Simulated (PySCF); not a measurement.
Run report: F, atomic calculation

F, configuration 1s2 2s2 2p5, multiplicity 2. Computed at this level: unrestricted r2SCAN, STO-3G, non-relativistic, point nucleus (PySCF).

## Input file
```python
from pyscf import gto, scf, dft, mp, cc
import basis_set_exchange as bse
mol = gto.M(atom="F 0 0 0", charge=0, spin=1, symmetry="D2h",
            basis=gto.basis.parse(bse.get_basis("STO-3G", elements=["F"], fmt="nwchem", header=False)))
mf = dft.UKS(mol, xc="R2SCAN")
mf.irrep_nelec = {'Ag': (2, 2), 'B1u': (1, 1), 'B2u': (1, 1), 'B3u': (1, 0)}
mf.kernel()
```

The script is an equivalent of what the driver set up; the driver started from orbitals of its own, so the log can be shorter than this script's would be, and it computed the properties (radii, ⟨L²⟩, response) afterwards. It held the occupations shell by shell, which the script's counts by irreducible representation don't always enforce.

Launched within a batch (the task file carries these settings):
```bash
OMP_NUM_THREADS=1 python <driver script> TASK.json OUT
```

## The program's output (extracts)
```
damping factor = 0
level_shift factor = 0
DIIS = <class 'pyscf.scf.diis.CDIIS'>
diis_start_cycle = 1
diis_space = 10
diis_damp = 0
SCF conv_tol = 1e-09
SCF conv_tol_grad = None
number electrons alpha = 5  beta = 4
XC functionals = R2SCAN
    J. W. Furness, A. D. Kaplan, J. Ning, J. P. Perdew, and J. Sun.,  J. Phys. Chem. Lett. 11, 8208-8215 (2020)
    J. W. Furness, A. D. Kaplan, J. Ning, J. P. Perdew, and J. Sun.,  J. Phys. Chem. Lett. 11, 9248-9248 (2020)
    J. W. Furness, A. D. Kaplan, J. Ning, J. P. Perdew, and J. Sun.,  J. Phys. Chem. Lett. 11, 8208-8215 (2020)
    J. W. Furness, A. D. Kaplan, J. Ning, J. P. Perdew, and J. Sun.,  J. Phys. Chem. Lett. 11, 9248-9248 (2020)
cycle= 1 E= -98.2534175256941  delta_E= -2.84e-14  |g|=    0  |ddm|= 4.44e-16
converged SCF energy = -98.2534175256941  <S^2> = 0.75  2S+1 = 2
```

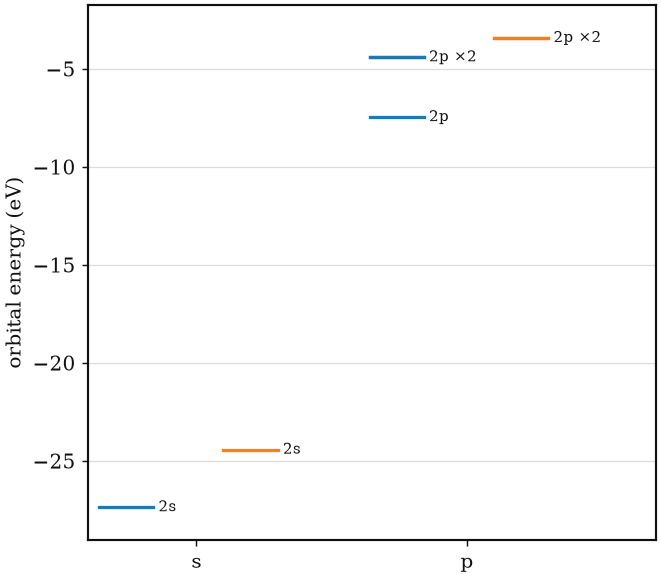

**Figure 1.** Orbital energies of the mean field, from the top down to −27.4 eV, by angular momentum, α spin at the left of each column and β at the right; ×n counts the orbitals under one label. The highest filled orbital is 2p β at −3.42 eV, the lowest empty one p β at −0.957 eV.

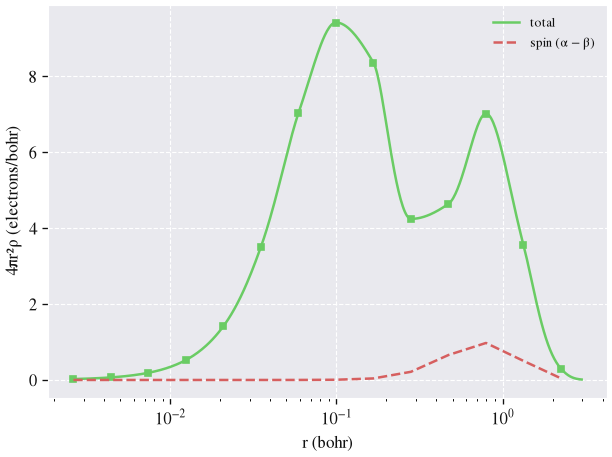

**Figure 2.** Spherically averaged radial density 4πr²ρ of the mean field and its spin part; markers are the stored points, which are sparse, and the line is a monotone interpolation between them. The largest stored value is 9.42 electrons/bohr at r = 0.099 bohr. Root-mean-square radii of the shells: 1s 0.204, 2p 1.08, 2s 1.10 bohr.

## Outcome

```
      quantity                                                                 value
       outcome                                                             converged
  total energy                                                    −98.253418 hartree
kinetic energy                                                     97.065750 hartree
          ⟨S²⟩                                                                 0.750
          ⟨L²⟩                                                                  2.00
SCF iterations                                                                     1
      hardware  1 thread of Arm Neoverse V1, 23 GiB of memory available, shared host
```

## What is odd here

One thing in this input was made odd on purpose: minimal basis. The program ran to the end. Its numbers are those of this setting; this run alone doesn't show how far the oddity moves them.

The PySCF run behind this took 0.03 s of wall time on one thread of Arm Neoverse V1. The machine was shared with other jobs. Work shared with other runs, such as the integrals, isn't counted.
